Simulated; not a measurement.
# Al7GaN8 (superlattice of 2 GaN and 14 AlN bilayers): relaxing cell and atoms and single point

The task, for Al7GaN8 (superlattice of 2 GaN and 14 AlN bilayers): 3 runs in a chain (relaxing cell and atoms and single point).

Program: an electronic-structure code. Level of theory: DFT PBE, scalar-relativistic, plane waves, PAW, and further levels as typed in the inputs. These are calculated values, not measurements.

**1. Starting point**

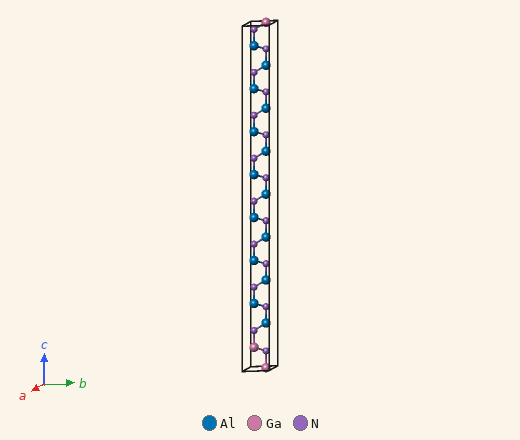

Start, viewed slightly off an axis; aluminium blue, gallium pink, nitrogen purple. Atoms on the faces are drawn again on the opposite ones.

As a file:

```
CELL_PARAMETERS angstrom
3.12980 0.00000 0.00000
-1.56490 2.71049 0.00000
0.00000 0.00000 40.04000
ATOMIC_POSITIONS crystal
Al 0.33333 0.66667 0.12937
Al 0.66667 0.33333 0.19156
Al 0.33333 0.66667 0.25375
Al 0.66667 0.33333 0.31593
Al 0.33333 0.66667 0.37812
Al 0.66667 0.33333 0.44031
Al 0.33333 0.66667 0.50250
Al 0.66667 0.33333 0.56469
Al 0.33333 0.66667 0.62687
Al 0.66667 0.33333 0.68906
Al 0.33333 0.66667 0.75125
Al 0.66667 0.33333 0.81344
Al 0.33333 0.66667 0.87562
Al 0.66667 0.33333 0.93781
Ga 0.33333 0.66667 0.00000
Ga 0.66667 0.33333 0.06469
N 0.33333 0.66667 0.04870
N 0.66667 0.33333 0.11339
N 0.33333 0.66667 0.17682
N 0.66667 0.33333 0.23901
N 0.33333 0.66667 0.30120
N 0.66667 0.33333 0.36339
N 0.33333 0.66667 0.42557
N 0.66667 0.33333 0.48776
N 0.33333 0.66667 0.54995
N 0.66667 0.33333 0.61214
N 0.33333 0.66667 0.67433
N 0.66667 0.33333 0.73651
N 0.33333 0.66667 0.79870
N 0.66667 0.33333 0.86089
N 0.33333 0.66667 0.92308
N 0.66667 0.33333 0.98526
```

**2. Relaxing cell and atoms: Al7GaN8 (superlattice of 2 GaN and 14 AlN bilayers), no spin**

The input, input.yaml:

```yaml
crystal:
  lattice:
    - [3.1298, 0.0, 0.0]
    - [-1.5649, 2.7104863088, 0.0]
    - [0.0, 0.0, 40.04]
  atoms:
    - { symbol: Al, position: [0.3333333333, 0.6666666667, 0.12937063] }
    - { symbol: Al, position: [0.6666666667, 0.3333333333, 0.19155844] }
    - { symbol: Al, position: [0.3333333333, 0.6666666667, 0.25374625] }
    - { symbol: Al, position: [0.6666666667, 0.3333333333, 0.31593407] }
    - { symbol: Al, position: [0.3333333333, 0.6666666667, 0.37812188] }
    - { symbol: Al, position: [0.6666666667, 0.3333333333, 0.44030969] }
    - { symbol: Al, position: [0.3333333333, 0.6666666667, 0.5024975] }
    - { symbol: Al, position: [0.6666666667, 0.3333333333, 0.56468531] }
    - { symbol: Al, position: [0.3333333333, 0.6666666667, 0.62687313] }
    - { symbol: Al, position: [0.6666666667, 0.3333333333, 0.68906094] }
    - { symbol: Al, position: [0.3333333333, 0.6666666667, 0.75124875] }
    - { symbol: Al, position: [0.6666666667, 0.3333333333, 0.81343656] }
    - { symbol: Al, position: [0.3333333333, 0.6666666667, 0.87562438] }
    - { symbol: Al, position: [0.6666666667, 0.3333333333, 0.93781219] }
    - { symbol: Ga, position: [0.3333333333, 0.6666666667, 0.0] }
    - { symbol: Ga, position: [0.6666666667, 0.3333333333, 0.06468531] }
    - { symbol: "N", position: [0.3333333333, 0.6666666667, 0.0487013] }
    - { symbol: "N", position: [0.6666666667, 0.3333333333, 0.11338661] }
    - { symbol: "N", position: [0.3333333333, 0.6666666667, 0.17682318] }
    - { symbol: "N", position: [0.6666666667, 0.3333333333, 0.23901099] }
    - { symbol: "N", position: [0.3333333333, 0.6666666667, 0.3011988] }
    - { symbol: "N", position: [0.6666666667, 0.3333333333, 0.36338661] }
    - { symbol: "N", position: [0.3333333333, 0.6666666667, 0.42557443] }
    - { symbol: "N", position: [0.6666666667, 0.3333333333, 0.48776224] }
    - { symbol: "N", position: [0.3333333333, 0.6666666667, 0.54995005] }
    - { symbol: "N", position: [0.6666666667, 0.3333333333, 0.61213786] }
    - { symbol: "N", position: [0.3333333333, 0.6666666667, 0.67432567] }
    - { symbol: "N", position: [0.6666666667, 0.3333333333, 0.73651349] }
    - { symbol: "N", position: [0.3333333333, 0.6666666667, 0.7987013] }
    - { symbol: "N", position: [0.6666666667, 0.3333333333, 0.86088911] }
    - { symbol: "N", position: [0.3333333333, 0.6666666667, 0.92307692] }
    - { symbol: "N", position: [0.6666666667, 0.3333333333, 0.98526474] }
scf:
  occupations: { method: fixed }
  n_extra_bands: 4
output:
  forces: true
  stress: true
  eigenvalues: true
hamiltonian:
  xc: pbe
  pseudopotentials: { kind: paw, paw: { folder: soft_1 } }
kpoints:
  mp_grid: { grid: [8, 8, 1] }
relax:
  f_tol: 0.005
  max_steps: 60
  cell: { stress_tol: 0.03, fix: [a, b, gamma] }
```

Launch:

```
> dft run input.yaml --threads 16 --pin off --max-ram 49152MiB --backend cpu --events-out ev --progress --plain --runs-dir out
```

Output:

```text
Warning: RAYON_NUM_THREADS=16 ignored (pool sized by the plan → 16); use --threads N
scf.n_extra_bands = 4 over 74 filled bands (N_el = 148.0): the run solves 78 bands
Engine: dft, x86_64-unknown-linux-gnu
Pseudopotentials: kind: paw
Pseudopotential: Al, paw, valence charge 3, recommended cutoff 420 eV (normal), <dir>
Pseudopotential: Ga, paw, valence charge 13, recommended cutoff 420 eV (normal), <dir>
Pseudopotential: N, paw, valence charge 5, recommended cutoff 420 eV (normal), <dir>
Functional definition: PBE
  parameter kappa = 0.804
  parameter beta = 0.06672455060314922
  exchange = pbe_x(kappa = kappa, mu = beta*pi^2/3)
  correlation = pbe_c(beta = beta)
Crystal: 32 atoms, lattice volume = 339.671 Å³
Basis set: ecut = 420 eV, 6613 PW (Γ), exchange–correlation on 48×48×540 points (8 copies of the dense FFT grid, shifted against one another)
Bands: 78, of which v1, the nominal top of the filled ones, is band 74 counted from 1 (73 counted from 0)
Symmetry: 6 space group operations
Space group: P3m1 (ITA 156), of the structure as read, at distance tolerance 7.0e-5 Å
k-points: 10 of 64 (time reversal used)
Non-local potential: Al, projectors of the file, l = 0: 2, l = 1: 2, l = 2: 1
Non-local potential: Ga, projectors of the file, l = 0: 2, l = 1: 2, l = 2: 3, l = 3: 1
Non-local potential: N, projectors of the file, l = 0: 2, l = 1: 2, l = 2: 1
PAW form: soft (Blöchl's): semilocal exchange-correlation on the pseudo side does not see the compensation charge
PAW one-centre angular grid: Al, 110 points (default); XC on 64 Gauss nodes
PAW one-centre angular grid: Ga, 590 points (default); XC on 64 Gauss nodes
PAW one-centre angular grid: N, 110 points (default); XC on 64 Gauss nodes
Initial density: superposition of atomic densities (chi_scale 0.1, normalization cell, long waves of neutral atoms (reshape's long-wave potential 11.49 eV rms, cloud 1.93 Å wide))
Initial wavefunctions: pseudopotential atomic-orbital guess
Functional: x = pbe(κ = 0.804, μ = 0.2195149727645171), c = pbe(β = 0.06672455060314922)
SCF iter   1: F=—  HF=-21296.463306 eV  |F-HF|=—  |Δ(HF+E_count)|=         —  Δρ=1.36e-1  dr2=7.16e1  ethr=3.10e-3  ⟨swp⟩=5.1  Hψ=3094  notcnv=0  defer=3
preconditioner: auto → Resta (q_TF=auto, 2.376 Å⁻¹)  ε∞=4.6  [insulator: Δε(μ)=3.882 eV  Ē_g=12.993 eV  n_scr=72 (ndim 8)  ℏωp=24.5 eV  f_vac=0.000  ε∞_Penn≈4.6]
SCF iter   2: F=—  HF=-21276.236731 eV  |F-HF|=—  |Δ(HF+E_count)|=    2.02e1  Δρ=4.68e-2  dr2=4.72e0  ethr=3.10e-3  ⟨swp⟩=3.6  Hψ=2048  notcnv=0  defer=5
SCF iter   3: F=—  HF=-21275.336804 eV  |F-HF|=—  |Δ(HF+E_count)|=   9.00e-1  Δρ=2.34e-2  dr2=1.20e0  ethr=3.10e-3  ⟨swp⟩=1.3  Hψ=978  notcnv=0  defer=12
SCF iter   4: F=—  HF=-21275.227583 eV  |F-HF|=—  |Δ(HF+E_count)|=   1.09e-1  Δρ=2.75e-3  dr2=1.88e-2  ethr=8.13e-4  ⟨swp⟩=3.2  Hψ=1522  notcnv=0  defer=20
SCF iter   5: F=—  HF=-21275.242267 eV  |F-HF|=—  |Δ(HF+E_count)|=   1.47e-2  Δρ=1.53e-3  dr2=7.90e-3  ethr=1.27e-5  ⟨swp⟩=3.7  Hψ=1592  notcnv=0  defer=20
SCF iter   6: F=—  HF=-21275.240662 eV  |F-HF|=—  |Δ(HF+E_count)|=   1.61e-3  Δρ=2.97e-4  dr2=2.99e-4  ethr=5.33e-6  ⟨swp⟩=3.1  Hψ=1554  notcnv=0  defer=20
SCF iter   7: F=—  HF=-21275.240803 eV  |F-HF|=—  |Δ(HF+E_count)|=   1.42e-4  Δρ=1.43e-4  dr2=5.35e-5  ethr=2.02e-7  ⟨swp⟩=2.0  Hψ=1574  notcnv=0  defer=20
SCF iter   8: F=—  HF=-21275.240915 eV  |F-HF|=—  |Δ(HF+E_count)|=   1.11e-4  Δρ=6.07e-5  dr2=1.17e-5  ethr=3.62e-8  ⟨swp⟩=2.0  Hψ=1520  notcnv=0  defer=17
SCF iter   9: F=—  HF=-21275.240911 eV  |F-HF|=—  |Δ(HF+E_count)|=   3.41e-6  Δρ=1.27e-5  dr2=4.56e-7  ethr=7.88e-9  ⟨swp⟩=2.0  Hψ=1520  notcnv=0  defer=17
SCF iter  10: F=—  HF=-21275.240912 eV  |F-HF|=—  |Δ(HF+E_count)|=   2.58e-7  Δρ=6.41e-6  dr2=1.13e-7  ethr=6.76e-11  ⟨swp⟩=10.8  Hψ=4066  notcnv=0
SCF iter  11: F=-21275.240912 eV  HF=-21275.240912 eV  |F-HF|=6.76e-9  |Δ(HF+E_count)|=   1.62e-9  Δρ=2.08e-6  dr2=9.57e-9  ethr=6.76e-11  ⟨swp⟩=4.0  Hψ=2913  notcnv=0
SCF 1 converged in 11 iterations: F = -21275.240912 eV  dr2 = 9.57e-9
relax step   1: F+E_penalty+E_count = -21275.24091175 eV  Δ(F+E_penalty+E_count) = +0.000e0 eV  max|allowed force component| = 1.109e0 eV/Å  Δτ_max = 0.0000 Å  P = +3.078 GPa  Ω = 339.671 Å³  fix = [a, b, gamma]  reactions: a +2.529, b +2.529 GPa  (11 SCF iters, dr2 threshold 1.00e-7 eV, accepted)
[... from here on, the SCF cycles and remarks between the steps are left out ...]
relax step   2: F+E_penalty+E_count = -21275.35016390 eV  Δ(F+E_penalty+E_count) = -1.093e-1 eV  max|allowed force component| = 3.802e-1 eV/Å  Δτ_max = 0.0667 Å  P = +1.700 GPa  Ω = 341.955 Å³  energy of the carried Pulay correction = -3.791e-3 eV  fix = [a, b, gamma]  reactions: a +1.763, b +1.763 GPa  (7 SCF iters, dr2 threshold 3.20e-6 eV, accepted)
relax step   3: F+E_penalty+E_count = -21275.35894096 eV  Δ(F+E_penalty+E_count) = -8.777e-3 eV  max|allowed force component| = 4.362e-2 eV/Å  Δτ_max = 0.0214 Å  P = +1.025 GPa  Ω = 343.137 Å³  energy of the carried Pulay correction = -5.743e-3 eV  fix = [a, b, gamma]  reactions: a +1.459, b +1.459 GPa  (6 SCF iters, dr2 threshold 3.20e-6 eV, accepted)
relax step   4: F+E_penalty+E_count = -21275.35937325 eV  Δ(F+E_penalty+E_count) = -4.323e-4 eV  max|allowed force component| = 1.334e-2 eV/Å  Δτ_max = 0.0019 Å  P = +1.029 GPa  Ω = 343.129 Å³  energy of the carried Pulay correction = -5.729e-3 eV  fix = [a, b, gamma]  reactions: a +1.527, b +1.527 GPa  (5 SCF iters, dr2 threshold 1.19e-7 eV, accepted)
relax step   5: F+E_penalty+E_count = -21275.35938710 eV  Δ(F+E_penalty+E_count) = -1.385e-5 eV  max|allowed force component| = 6.816e-3 eV/Å  Δτ_max = 0.0009 Å  P = +1.029 GPa  Ω = 343.129 Å³  energy of the carried Pulay correction = -5.731e-3 eV  fix = [a, b, gamma]  reactions: a +1.544, b +1.544 GPa  (5 SCF iters, dr2 threshold 1.11e-8 eV, accepted)
relax step   6: F+E_penalty+E_count = -21275.35938977 eV  Δ(F+E_penalty+E_count) = -2.667e-6 eV  max|allowed force component| = 7.670e-4 eV/Å  Δτ_max = 0.0003 Å  P = +1.028 GPa  Ω = 343.130 Å³  energy of the carried Pulay correction = -5.731e-3 eV  fix = [a, b, gamma]  reactions: a +1.543, b +1.543 GPa  (5 SCF iters, dr2 threshold 2.90e-9 eV, accepted)
relax step   7: F+E_penalty+E_count = -21275.36587700 eV  Δ(F+E_penalty+E_count) = -6.487e-3 eV  max|allowed force component| = 7.110e-4 eV/Å  Δτ_max = 0.0000 Å  P = +1.065 GPa  Ω = 343.130 Å³  fix = [a, b, gamma]  reactions: a +1.563, b +1.563 GPa  stress off target by 6.72e-2 GPa on what of the cell is left free  SCF on the basis re-selected at this cell (its energy is not comparable with the rows above)  (6 SCF iters)
relax step   8: F+E_penalty+E_count = -21275.36577605 eV  Δ(F+E_penalty+E_count) = +1.009e-4 eV  max|allowed force component| = 2.959e-3 eV/Å  Δτ_max = 0.0003 Å  P = +1.027 GPa  Ω = 343.199 Å³  energy of the carried Pulay correction = -1.138e-4 eV  fix = [a, b, gamma]  reactions: a +1.543, b +1.543 GPa  (5 SCF iters, dr2 threshold 1.13e-8 eV, accepted)
relax step   9: F+E_penalty+E_count = -21275.36593745 eV  Δ(F+E_penalty+E_count) = -1.614e-4 eV  max|allowed force component| = 2.955e-3 eV/Å  Δτ_max = 0.0000 Å  P = +1.027 GPa  Ω = 343.199 Å³  fix = [a, b, gamma]  reactions: a +1.543, b +1.543 GPa  stress off target by 5.60e-3 GPa on what of the cell is left free  SCF on the basis re-selected at this cell (its energy is not comparable with the rows above)  (6 SCF iters)
basis re-selected at this cell: Δ(F+E_penalty+E_count) = -1.614e-4 eV, ΔP = +0.000 GPa vs the last step (what re-selecting the basis moved, of the pressure what is left beyond the Pulay correction that the steps carried, after the strain that the cell walked since its last selection, with what the two solves' SCF thresholds leave and, on support functions, any second-order correction that the steps lacked; it is no measure of the basis error at this ecutwfc). This SCF's stress stands 5.60e-3 GPa from its target on what of the cell is left free (relax.cell.stress_tol is 3.00e-2 GPa) and its largest allowed force component is 2.96e-3 eV/Å (relax.f_tol is 5.00e-3 eV/Å): within both
SCF converged after 6 iterations
Free energy (F): -21275.365937 eV
Harris-Foulkes:  -21275.365937 eV  (|F-HF|=2.55e-11)
Internal energy: -21275.365937 eV  (E = F + TS)
E sigma→0 (E₀):  -21275.365937 eV
Fermi energy:    7.784300 eV
--- Per-component energies (eV) ---
  E_band       = 151.618211
  E_kinetic    = 2665.670933
  E_local      = -26212.106627  (includes V_loc(G=0)·N_el)
  E_nonlocal   = 512.545919
  E_hartree    = 13075.058681
  E_xc         = -1628.806291
  E_vxc        = -1756.450601  (∫ρ·V_xc dr)
  E_paw        = -12617.906975  (= ΣΔE_a)
  E_vpaw       = -1208.172248  (= ΣTr[D̂ρ^β])
  E_aug_tail   = 0.013462  (compensation charges beyond the density's cutoff)
  E_ewald      = 2930.164960
  E_smearing   = -0.000000  (= −TS)
  E_closure    = 0.000000  (closes the sum)
  Σ components = -21275.365937   (vs F -21275.365937, Δ=0.00e0)
--- Forces (eV/Å), atoms counted from 1 ---
  atom   1  Al     0.00000000    -0.00000000    -0.00149104
  atom   2  Al    -0.00000000     0.00000000     0.00051083
  atom   3  Al     0.00000000    -0.00000000     0.00016577
  atom   4  Al    -0.00000000     0.00000000    -0.00001403
  atom   5  Al     0.00000000    -0.00000000    -0.00004719
  atom   6  Al    -0.00000000     0.00000000    -0.00004244
  atom   7  Al     0.00000000    -0.00000000    -0.00004055
  atom   8  Al    -0.00000000     0.00000000    -0.00000418
  atom   9  Al     0.00000000    -0.00000000     0.00004292
  atom  10  Al    -0.00000000     0.00000000     0.00011636
  atom  11  Al     0.00000000    -0.00000000     0.00019204
  atom  12  Al    -0.00000000     0.00000000     0.00023657
  atom  13  Al     0.00000000    -0.00000000     0.00006046
  atom  14  Al    -0.00000000     0.00000000    -0.00032441
  atom  15  Ga    -0.00000000     0.00000000     0.00016635
  atom  16  Ga     0.00000000    -0.00000000    -0.00090194
  atom  17  N      0.00000000    -0.00000000     0.00072154
  atom  18  N     -0.00000000     0.00000000     0.00295516
  atom  19  N      0.00000000    -0.00000000    -0.00064941
  atom  20  N      0.00000000     0.00000000    -0.00023029
  atom  21  N     -0.00000000     0.00000000    -0.00002870
  atom  22  N     -0.00000000    -0.00000000     0.00004011
  atom  23  N      0.00000000    -0.00000000     0.00005167
  atom  24  N      0.00000000     0.00000000     0.00004398
  atom  25  N      0.00000000    -0.00000000     0.00002126
  atom  26  N      0.00000000     0.00000000    -0.00001283
  atom  27  N      0.00000000     0.00000000    -0.00007424
  atom  28  N     -0.00000000     0.00000000    -0.00016063
  atom  29  N      0.00000000     0.00000000    -0.00024540
  atom  30  N      0.00000000    -0.00000000    -0.00011654
  atom  31  N      0.00000000    -0.00000000     0.00033156
  atom  32  N     -0.00000000     0.00000000    -0.00128288
  max |Σ_I F_I| component: 1.01e-5 eV/Å
--- Stress (GPa, compression-positive) ---
        1.543131       0.000000      -0.000000
        0.000000       1.543131       0.000000
       -0.000000       0.000000      -0.005602
  P = ⅓ Tr σ = 1.0269 GPa (10.269 kbar)
--- Band table (eV; the first three rows and the last of 10) ---
  k-point 0: bands = ["-8.0654", "-7.8723", "-7.7609", "-7.6467", "-7.6054", "-7.4447", "-7.3855", "-7.1935", "-7.0371", "-6.8376", "-6.6291", "-6.4243", "-6.2170", "-6.0348", "-5.8771", "-5.7160", "-5.6924", "-5.6924", "-5.4900", "-5.4900", "-5.4135", "-5.4135", "-5.3816", "-5.2108", "-5.2108", "-4.6330", "1.0576", "1.4220", "1.5815", "2.0197", "2.1467", "2.8892", "2.9581", "3.9065", "3.9333", "4.9353", "5.0416", "5.9663", "6.1085", "6.2774", "6.2774", "6.3687", "6.3687", "6.4420", "6.4420", "6.5058", "6.5058", "6.5626", "6.5626", "6.6197", "6.6197", "6.6732", "6.6732", "6.7368", "6.7368", "6.7911", "6.7911", "6.8374", "6.8526", "6.8526", "6.9089", "6.9089", "6.9735", "6.9738", "6.9738", "7.0474", "7.0474", "7.1392", "7.1392", "7.3232", "7.3310", "7.3310", "7.7843", "7.7843", "10.6697", "11.3785", "11.5504", "12.0638"]
[... 3 lines left out ...]
--- Relaxed structure (7 steps of the walk, 7 accepted, 2 SCFs on fresh bases) ---
  F+E_penalty+E_count = -21275.36593745 eV   max|allowed force component| = 2.955e-3 eV/Å   (the final SCF, on the basis selected at the relaxed cell)
  cell:  # Å, volume = 343.1994 Å³
    - [3.129800000020475, 3.825183529403913e-98, 1.2033217217061728e-18]
    - [-1.5649000000102375, 2.710486308782268, -6.016608608530814e-19]
    - [1.5394274949453626e-17, 7.368130983771574e-32, 40.45597790555599]
  atoms:
    - { symbol: Al, position: [0.3333333333333333, 0.6666666666666666, 0.13016234504225396] }
    - { symbol: Al, position: [0.6666666666666666, 0.3333333333333333, 0.19224098248080643] }
    - { symbol: Al, position: [0.3333333333333333, 0.6666666666666666, 0.25428398107570377] }
    - { symbol: Al, position: [0.6666666666666666, 0.3333333333333333, 0.31632787155758557] }
    - { symbol: Al, position: [0.3333333333333333, 0.6666666666666666, 0.37837161741767444] }
    - { symbol: Al, position: [0.6666666666666666, 0.3333333333333333, 0.44041535479162847] }
    - { symbol: Al, position: [0.3333333333333333, 0.6666666666666666, 0.5024591336181392] }
    - { symbol: Al, position: [0.6666666666666666, 0.3333333333333333, 0.5645028658828825] }
    - { symbol: Al, position: [0.3333333333333333, 0.6666666666666666, 0.6265465815264734] }
    - { symbol: Al, position: [0.6666666666666666, 0.3333333333333333, 0.688590320993906] }
    - { symbol: Al, position: [0.3333333333333333, 0.6666666666666666, 0.7506340929732076] }
    - { symbol: Al, position: [0.6666666666666666, 0.3333333333333333, 0.8126776567009687] }
    - { symbol: Al, position: [0.3333333333333333, 0.6666666666666666, 0.8747237055262481] }
    - { symbol: Al, position: [0.6666666666666666, 0.3333333333333333, 0.936715323171244] }
    - { symbol: Ga, position: [0.3333333333333333, 0.6666666666666666, 0.0008267656868945673] }
    - { symbol: Ga, position: [0.6666666666666666, 0.3333333333333333, 0.06645790545506819] }
    - { symbol: N, position: [0.3333333333333333, 0.6666666666666666, 0.049780095562862794] }
    - { symbol: N, position: [0.6666666666666666, 0.3333333333333333, 0.11562127416919135] }
    - { symbol: N, position: [0.3333333333333333, 0.6666666666666666, 0.17745588759559552] }
    - { symbol: N, position: [0.6666666666666666, 0.3333333333333333, 0.23950247547778547] }
    - { symbol: N, position: [0.3333333333333333, 0.6666666666666666, 0.3015448420971614] }
    - { symbol: N, position: [0.6666666666666666, 0.3333333333333333, 0.36358838841158325] }
    - { symbol: N, position: [0.3333333333333333, 0.6666666666666666, 0.4256320941977436] }
    - { symbol: N, position: [0.6666666666666666, 0.3333333333333333, 0.4876758522137167] }
    - { symbol: N, position: [0.3333333333333333, 0.6666666666666666, 0.549719629057758] }
    - { symbol: N, position: [0.6666666666666666, 0.3333333333333333, 0.6117633870214794] }
    - { symbol: N, position: [0.3333333333333333, 0.6666666666666666, 0.6738071700953705] }
    - { symbol: N, position: [0.6666666666666666, 0.3333333333333333, 0.7358509821138511] }
    - { symbol: N, position: [0.3333333333333333, 0.6666666666666666, 0.7978947085443239] }
    - { symbol: N, position: [0.6666666666666666, 0.3333333333333333, 0.8599376249079186] }
    - { symbol: N, position: [0.3333333333333333, 0.6666666666666666, 0.921985754154409] }
    - { symbol: N, position: [0.6666666666666666, 0.3333333333333333, 0.9839716604785637] }
```

Run time: 43 s. Hardware: 16 threads of Intel Xeon Platinum 8259CL at 2.50GHz (Skylake/Cascade Lake), shared host; peak memory 1.7 GiB.

Relaxation path:

```
step  energy from step 1 (eV/cell)  largest force component (eV/Å)  pressure (GPa)  volume (Å³)
   1                        0.0000                          1.1086            3.08       339.67
   2                       -0.1093                          0.3802            1.70       341.95
   3                       -0.1180                          0.0436            1.03       343.14
   4                       -0.1185                          0.0133            1.03       343.13
   5                       -0.1185                          0.0068            1.03       343.13
   6                       -0.1185                          0.0008            1.03       343.13
   7                       -0.1250                          0.0007            1.06       343.13
   8                       -0.1249                          0.0030            1.03       343.20
   9                       -0.1250                          0.0030            1.03       343.20
```

Step 1 is the start. Steps 7, 9 each repeat the geometry before them on a plane-wave basis chosen anew, so the energy can jump there without any move.

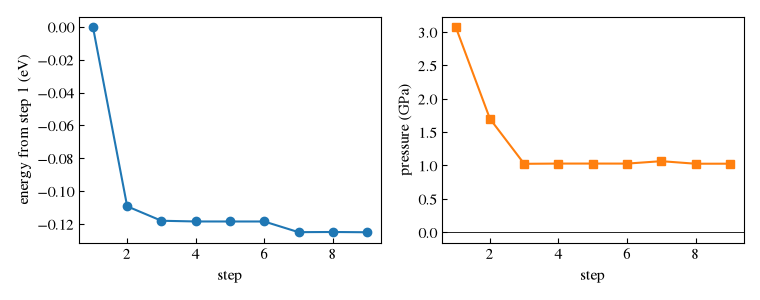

Energy and pressure along the relaxation.

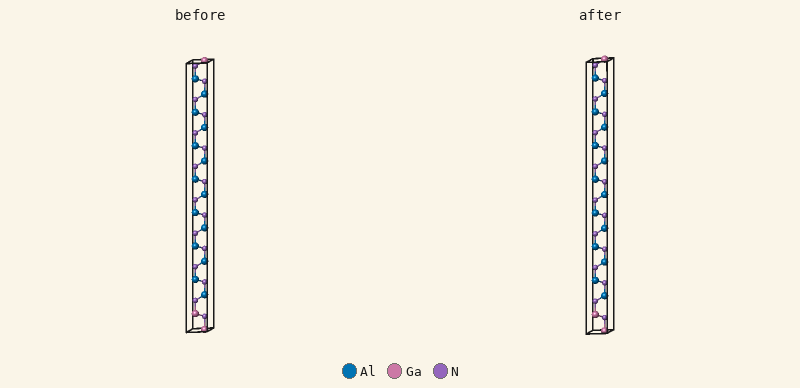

Before and after, at one scale.

|  | before | after | change |
| --- | --- | --- | --- |
| a (Å) | 3.130 | 3.130 | 0.0 % |
| b (Å) | 3.130 | 3.130 | 0.0 % |
| c (Å) | 40.040 | 40.456 | +1.0 % |
| volume (Å³/atom) | 10.61 | 10.72 | +1.0 % |
| shortest distance (Å) | 1.900 | 1.900 | 0.0 % |
| space group (0.01 Å) | P3m1 | P3m1 | same |

The run keeps the 6 symmetry operations of the start, so it could not have lowered the symmetry.

[end of part 1 of 2]
